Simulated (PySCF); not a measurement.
**NMR shielding calculation, with input and output: C$_{4}$H$_{3}$F$_{3}$**

C$_{4}$H$_{3}$F$_{3}$, computed with GIAO CAM-B3LYP/3-21G NMR shielding, non-relativistic, gas phase (PySCF 2.14.0).

The geometry comes from this level: GFN2-xTB. It belongs to a series of runs on one base structure; here: CAM-B3LYP/3-21G; level_shift 0.3. Figures and captions count atoms from 1; the log counts them from 0 in places.

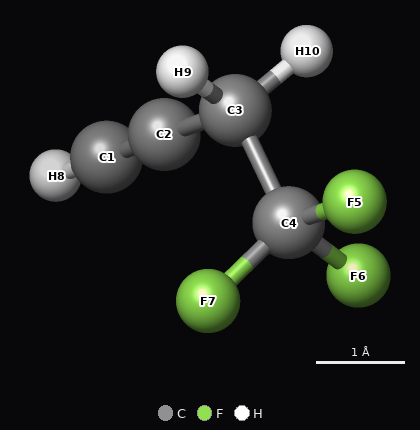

The input geometry (ball-and-stick view, seen at a tilt; atoms are numbered from 1 in the order of the input). Bond lengths as drawn: C–C 1.20 to 1.52 Å, C–F 1.34 Å and C–H 1.05 to 1.09 Å.

Results in brief

| quantity | value |
| --- | --- |
| outcome | converged |
| total energy | −451.065874 hartree |
| HOMO | −9.57 eV |
| LUMO | 2.54 eV |
| dipole moment | 2.01 D |
| isotropic shielding, C | 83.4 to 181.2 ppm |
| isotropic shielding, F | 297.7 to 302.0 ppm |
| isotropic shielding, H | 30.5 to 31.3 ppm |
| hardware | 1 CPU thread, shared host |
| wall time | 7.5 s |
| peak memory | 0.55 GiB |

Settings noted for this run: CAM-B3LYP/3-21G; level_shift 0.3.

Input
```
{"job": {"kind": "nmr", "xc": "CAM-B3LYP", "basis": "3-21G", "pop": true, "scf": {"level_shift": 0.3}}, "charge": 0, "multiplicity": 1}
C      2.280055     0.080035     0.067215
C      1.155780    -0.289349     0.235874
C     -0.221187    -0.700324     0.428555
C     -1.161424     0.481999     0.247887
F     -2.442684     0.115921     0.428328
F     -1.088875     1.017291    -0.977274
F     -0.922433     1.469954     1.119335
H      3.271997     0.388155    -0.077250
H     -0.366389    -1.095267     1.437774
H     -0.495957    -1.463760    -0.304207
```

The first line tells a small driver script what to run in PySCF; the rest is the geometry in Å.

Run as:
```bash
OMP_NUM_THREADS=1 python <driver script> task.json out
```

Log
```
final grid: 95760 points
cycle   1  E = -450.8168009340  dE =  1.182e+00  |g| = 1.054e+00  |ddm| = 3.422e+00
cycle   2  E = -450.9649967597  dE = -1.482e-01  |g| = 8.319e-01  |ddm| = 1.860e+00
cycle   3  E = -451.0597928977  dE = -9.480e-02  |g| = 1.703e-01  |ddm| = 4.854e-01
cycle   4  E = -451.0656488550  dE = -5.856e-03  |g| = 3.049e-02  |ddm| = 1.686e-01
cycle   5  E = -451.0658598390  dE = -2.110e-04  |g| = 4.984e-03  |ddm| = 4.969e-02
cycle   6  E = -451.0658723742  dE = -1.254e-05  |g| = 1.728e-03  |ddm| = 1.406e-02
cycle   7  E = -451.0658737208  dE = -1.347e-06  |g| = 6.539e-04  |ddm| = 4.445e-03
cycle   8  E = -451.0658739338  dE = -2.130e-07  |g| = 2.182e-04  |ddm| = 1.538e-03
cycle   9  E = -451.0658739624  dE = -2.858e-08  |g| = 7.582e-05  |ddm| = 5.645e-04
cycle  10  E = -451.0658739665  dE = -4.055e-09  |g| = 3.469e-05  |ddm| = 1.974e-04
cycle  11  E = -451.0658739672  dE = -7.849e-10  |g| = 1.338e-05  |ddm| = 7.074e-05
level shift removed, Fock matrix diagonalised once more
converged SCF energy = -451.0658739672

GIAO shielding tensors (ppm)
atom      isotropic    diamagn.    paramagn.     s11        s22        s33       span
  0 C      137.961     270.610    -132.650     72.980     79.237    261.665    188.685
  1 C      139.374     264.906    -125.532     62.304     63.441    292.378    230.074
  2 C      181.194     242.658     -61.465    164.802    177.211    201.569     36.767
  3 C       83.412     239.096    -155.684     80.317     84.937     84.983      4.666
  4 F      302.011     470.226    -168.215    238.812    305.182    362.039    123.228
  5 F      297.713     473.062    -175.348    238.937    302.572    351.631    112.693
  6 F      297.798     472.032    -174.234    239.048    302.855    351.489    112.441
  7 H       31.319      30.386       0.933     26.513     26.563     40.881     14.368
  8 H       30.499      28.681       1.818     25.682     29.802     36.014     10.332
  9 H       30.499      28.363       2.136     25.692     29.803     36.002     10.311
```

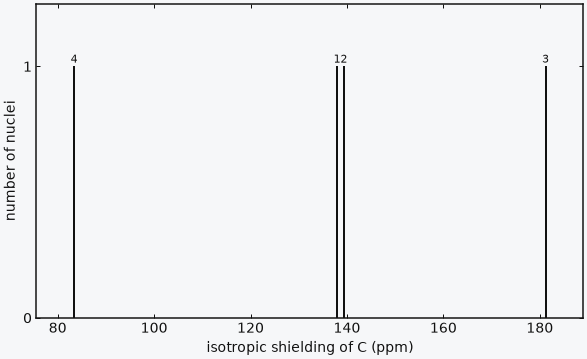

Isotropic shieldings of the carbon nuclei in this fixed geometry, labelled by atom number; shielding grows to the right, so chemical shift grows to the left. The least shielded is C4 (83.4 ppm), the most shielded C3 (181.2 ppm).

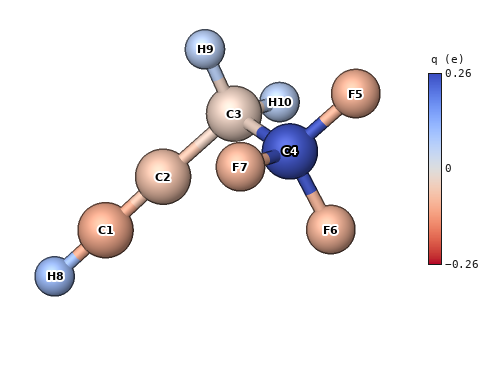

Hirshfeld charges, as the colour of each atom (ball-and-stick view, seen at a tilt; atoms are numbered from 1 in the order of the input). By element: C −0.10 to +0.25, F −0.09 and H +0.06 to +0.10 e.

Hardware: one thread of Intel Xeon Platinum 8488C. The machine was shared with other jobs.
